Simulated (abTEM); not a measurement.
# Monolayer HfSO in a transmission electron microscope

Monolayer HfSO (HfS₂ with one face made of O), with a = 3.417 Å in the plane. Simulated picture (abTEM, multislice) for a parallel beam of 60 keV electrons through the single layer, with a spherical aberration of 10 µm and a 35 mrad aperture. Underfocus counts as positive. On the right, the intensity at the marked columns in five pictures at separate settings of the focus.

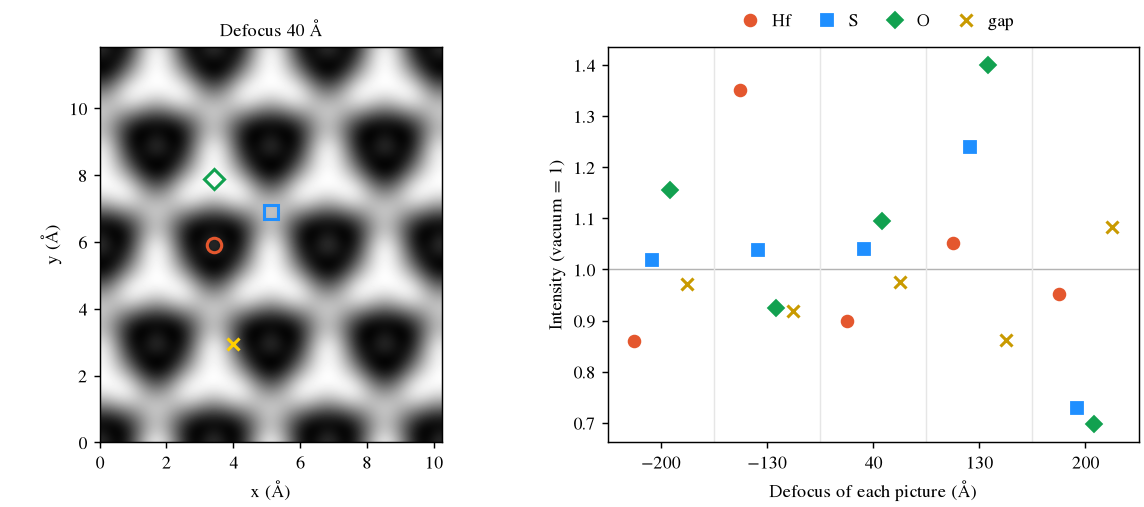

The O column is dark at a defocus of 200 Å (0.70 of the vacuum level) and bright at 130 Å (1.40). Whether atoms look dark or bright is a matter of focus, which is why such pictures are read beside a simulation. In the picture shown, the darkest of these places is the Hf column (0.90) and the brightest the O column (1.09).

Measured cost: 8.7 s on 1 thread of Arm Neoverse N1, shared host (abTEM, HRTEM image, HfSO).
